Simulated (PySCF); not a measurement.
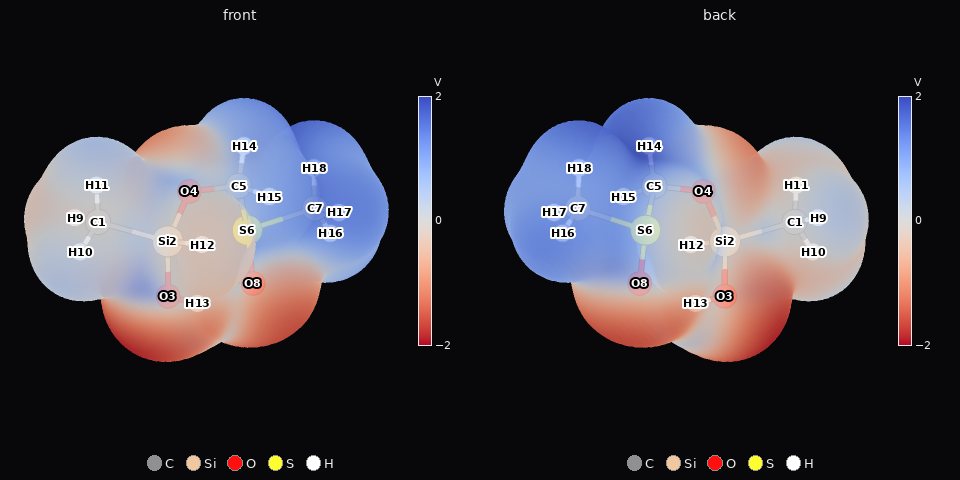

*C3H10O3SSi. The molecular electrostatic potential painted on the density surface at 0.002 e/bohr³, seen from the front and from behind; red is negative and blue positive.*

Geometry: GFN2-xTB.

These are results of PBE0/pcSseg-1, SCF density, gas phase, non-relativistic in PySCF 2.14.0, not measurements.

```xyz
18

C    -2.6056    2.0477   -0.3857
Si   -1.6733    0.5220    0.2012
O    -1.9203   -0.6917   -0.8301
O    -0.0993    1.0419    0.2319
C     0.9869    0.3070    0.6090
S     1.4433   -0.9298   -0.7267
C     2.9041   -1.5989    0.1791
O     0.4184   -1.9891   -0.6350
H    -2.2909    2.3587   -1.3761
H    -3.6654    1.8272   -0.4278
H    -2.4648    2.8836    0.2896
H    -2.0042    0.1078    1.5711
H    -1.2320   -1.3767   -0.9012
H     1.8495    0.9673    0.7325
H     0.8048   -0.2738    1.5197
H     3.2722   -2.4505   -0.3830
H     2.6033   -1.9178    1.1705
H     3.6644   -0.8286    0.2294
```

Question: Which sites attract a positive test charge, and which a negative one?

Answer: A positive charge is drawn to the negative regions and a negative charge to the positive ones. The most negative region (about −1.9 V) lies over O3, the most positive (about +1.8 V) over S6, H14 and H18. O3 is a likely acceptor of a hydrogen bond.

Timing: the PBE0/pcSseg-1 NMR shielding run behind this (18 atoms in its input) took 52 s of wall time on one thread of Arm Neoverse V1, with a peak memory of 0.9 GiB. The host was shared with other jobs, which can slow a run.
